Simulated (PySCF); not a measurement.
## Run report: C3H7BrSi, excited-state calculation

C3H7BrSi, computed with TDDFT CAM-B3LYP/def2-SVPD, vertical, gas phase, core orbitals frozen in the response (PySCF 2.14.0).

The geometry comes from this level: PBE0-D3(BJ)/def2-SVP.

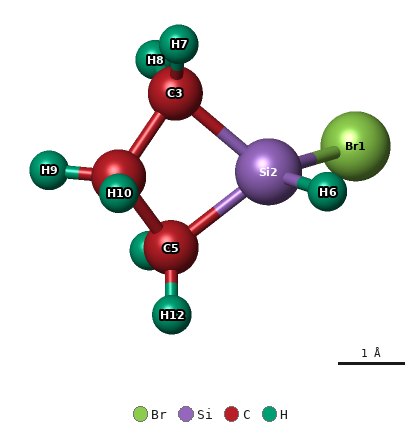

The input geometry (ball-and-stick view, seen at a tilt; atoms are numbered from 1 in the order of the input). Bond lengths as drawn: Br–Si 2.23 Å, C–C 1.55 to 1.56 Å, C–H 1.10 Å, C–Si 1.88 Å and H–Si 1.49 Å.

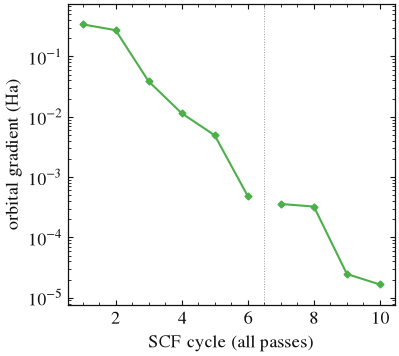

Convergence of the self-consistent field: orbital gradient against the SCF cycle. The dotted line marks the change from a coarse to the final integration grid. The first 6 cycles use a coarse grid, the final grid takes over at cycle 7, and the field converges after 10 cycles in all.

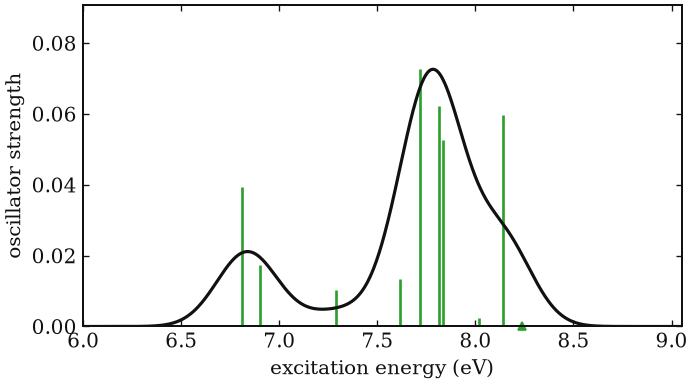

Computed excitations as sticks (degenerate states added up, dark ones marked on the axis), with a Gaussian envelope of 0.35 eV full width at half maximum, scaled to the tallest. Of the 10 states the lowest lies at 6.81 eV (f = 0.039); the strongest line is at 7.72 eV, or 161 nm (f = 0.073).

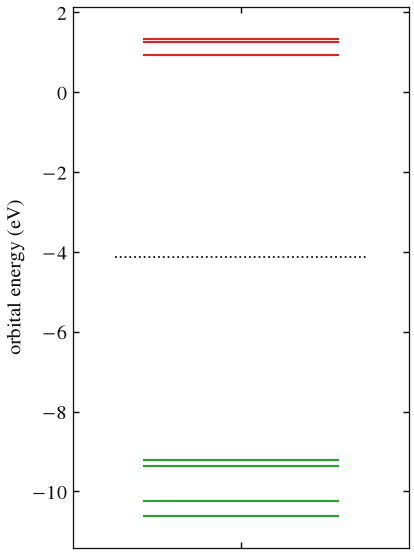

Orbital energies near the frontier; the dotted line parts filled from empty levels, and levels within 0.02 eV of each other stand side by side. Highest filled −9.20 eV, lowest empty 0.94 eV, 10.14 eV apart.

These pictures come from the run below.

## The input
```
{"job": {"kind": "uv", "xc": "CAM-B3LYP", "basis": "def2-SVPD", "ip": true}, "charge": 0, "multiplicity": 1}
Br     2.680736     0.538999    -1.007490
Si     0.774625     0.206842     0.104656
C     -0.780491     1.092782    -0.480716
C     -1.502363    -0.266235    -0.259297
C     -0.312060    -1.263958    -0.348329
H      1.090019     0.342257     1.556623
H     -1.184086     1.967863     0.046379
H     -0.701150     1.331062    -1.553444
H     -2.316688    -0.468470    -0.973822
H     -1.947239    -0.298432     0.748396
H     -0.132006    -1.582937    -1.386869
H     -0.361377    -2.155731     0.291472
```

The first line tells a small driver script what to run in PySCF; the rest is the geometry in Å.

Launched with:
```bash
OMP_NUM_THREADS=1 python <driver script> task.json out
```

## The program's output
```
coarse grid: 46592 points
cycle   1  E = -2981.7573613309  dE = -5.666e-01  |g| = 3.414e-01  |ddm| = 4.546e+00
cycle   2  E = -2981.7695671064  dE = -1.221e-02  |g| = 2.731e-01  |ddm| = 1.020e+00
cycle   3  E = -2981.7900210366  dE = -2.045e-02  |g| = 3.872e-02  |ddm| = 4.673e-01
cycle   4  E = -2981.7903814016  dE = -3.604e-04  |g| = 1.145e-02  |ddm| = 6.873e-02
cycle   5  E = -2981.7904167048  dE = -3.530e-05  |g| = 4.927e-03  |ddm| = 2.581e-02
cycle   6  E = -2981.7904226490  dE = -5.944e-06  |g| = 4.847e-04  |ddm| = 7.915e-03
final grid: 96232 points
cycle   7  E = -2981.7903793038  dE = -1.099e-07  |g| = 3.581e-04  |ddm| = 4.017e-03
cycle   8  E = -2981.7903793123  dE = -8.459e-09  |g| = 3.247e-04  |ddm| = 9.429e-04
cycle   9  E = -2981.7903793289  dE = -1.667e-08  |g| = 2.467e-05  |ddm| = 3.862e-04
cycle  10  E = -2981.7903793293  dE = -3.629e-10  |g| = 1.655e-05  |ddm| = 7.883e-05
converged SCF energy = -2981.7903793293

Static polarisability (au): isotropic 81.709, principal 71.351 73.142 100.636

Singlet excitations
state   eV       nm        f      main configurations
  1   6.8108    182.0   0.03932   H->L 0.86
  2   6.9036    179.6   0.01739   H-1->L 0.89
  3   7.2890    170.1   0.01024   H->L+2 0.87
  4   7.6174    162.8   0.01342   H->L+1 0.62, H-2->L 0.21, H-1->L+2 0.12
  5   7.7162    160.7   0.07264   H-1->L+2 0.70, H->L+1 0.12
  6   7.8141    158.7   0.06216   H-1->L+1 0.81
  7   7.8339    158.3   0.05260   H->L+3 0.44, H-2->L 0.28
  8   8.0188    154.6   0.00242   H-1->L+3 0.43, H-3->L 0.39
  9   8.1427    152.3   0.05983   H->L+4 0.65, H-2->L+1 0.10, H->L+3 0.09
 10   8.2376    150.5   0.00007   H-1->L+4 0.68

Triplet excitations (Tamm-Dancoff, eV): 6.3707 6.4839 6.9975 7.0205
Vertical ionisation energy (delta-SCF) = 10.0235 eV
```

## Key numbers

| quantity | value |
| --- | --- |
| outcome | converged |
| total energy | −2981.790379 hartree |
| HOMO | −9.20 eV |
| LUMO | 0.94 eV |
| dipole moment | 2.00 D |
| mean polarisability | 81.71 a.u. |
| vertical ionisation energy | 10.02 eV |
| lowest singlet excitation | 6.81 eV |
| hardware | 1 CPU thread, shared host |
| wall time | 3.4 min |
| peak memory | 0.97 GiB |

## Notes

Spin–orbit coupling is left out, which matters for the heavy atoms.

Hardware used: one thread of Arm Neoverse N1. The machine was shared with other jobs.
